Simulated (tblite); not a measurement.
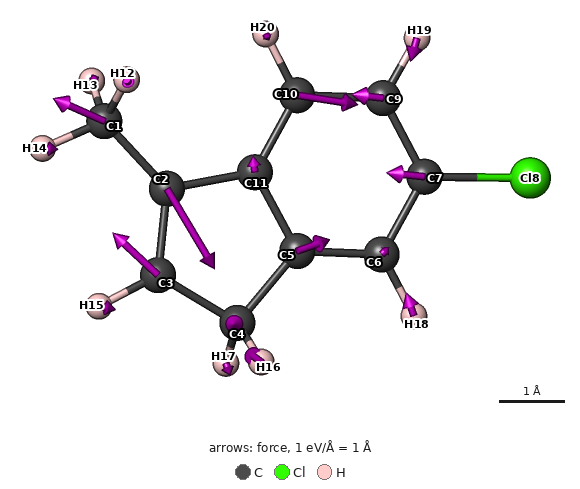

Starting geometry of C10H9Cl with the computed forces as purple arrows. A ball-and-stick model, seen at a tilt.

All numbers below come from tblite 0.8.0, GFN2-xTB geometry optimisation, gas phase. 

### Is this structure relaxed? If not, where do the atoms go?

It isn't relaxed: the largest force vector, on C2, is 1.47 eV/Å. The final displacements follow the starting forces only in part (cosine between the two patterns 0.63). The largest move after the best rigid fit is that of H18, 0.031 Å. Largest moves by element: H 0.031 Å, C 0.022 Å, Cl 0.016 Å. Among the contacts that change: C9–C10 1.408 → 1.385 Å, C1–C2 1.467 → 1.489 Å, C4–H16 1.114 → 1.093 Å, C2–C3 1.355 → 1.341 Å. Among the angles between lasting bonds that change: H16–C4–H17 110.5° → 107.2°, C2–C3–H15 123.1° → 126.2°. Over 13 geometry steps the energy falls by 1.73 kcal/mol. Cost: 0.12 s on 1 thread of Arm Neoverse V2, with other jobs on the host.
